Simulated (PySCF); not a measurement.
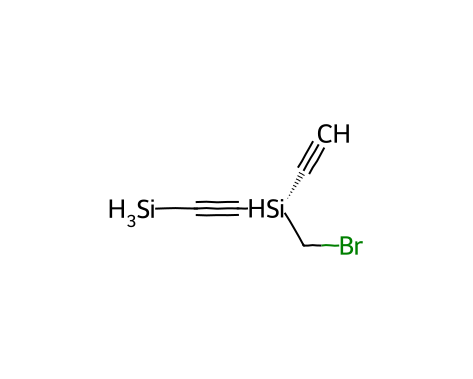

Source: calculation with PySCF.

2D structure.

Write the SMILES.

C#C[Si@@H](C#C[SiH3])CBr

Give the formula, hydrogens included.

C5H7BrSi2.

An optimisation with GFN2-xTB gave a structure of which point group?

C1.

Timing: the TDDFT PBE0/def2-SVPD run behind this (15 atoms in its input) took 2.8 min (wall time) on one thread of Intel Xeon at 2.5 GHz, with a peak memory of 0.98 GiB. The host was shared with other jobs.
